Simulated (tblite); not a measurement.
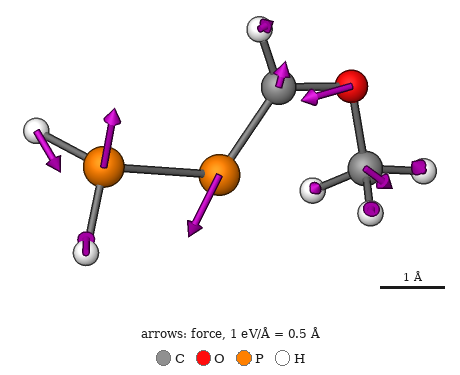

Starting geometry of C₂H₆OP₂ with the computed forces as purple arrows. The picture is a ball-and-stick view, seen at a tilt.

Theory: tblite 0.8.0, GFN2-xTB geometry optimisation, gas phase. 

What follows when this structure is relaxed?

Answer. It isn't relaxed: the largest force vector, on a P atom, is 2.24 eV/Å. The final displacements follow the starting forces only in part (cosine between the two patterns 0.43). The energy falls by 1.278 eV in 76 geometry steps. The atom that moves furthest after the best rigid fit is an H atom (0.70 Å). By element the largest moves are H 0.70 Å, P 0.48 Å, C 0.34 Å, O 0.33 Å. Some distances before and after: C–P 2.704 → 2.964 Å, H–P 1.470 → 1.395 Å, P–P 2.228 → 2.157 Å, H–P 1.447 → 1.394 Å. Among the angles between lasting bonds that change: H–P–H 112.7° → 91.2°, C–P–P 118.0° → 96.7°, P–P–H 106.6° → 94.9°. Among other motions, groups turn about P–P by about 35°.

Cost: the GFN2-xTB geometry optimisation behind this (11 atoms in its input) took 0.34 s on one thread of Intel Xeon Platinum 8488C, with a peak memory of 0.18 GiB. The host was shared with other jobs.
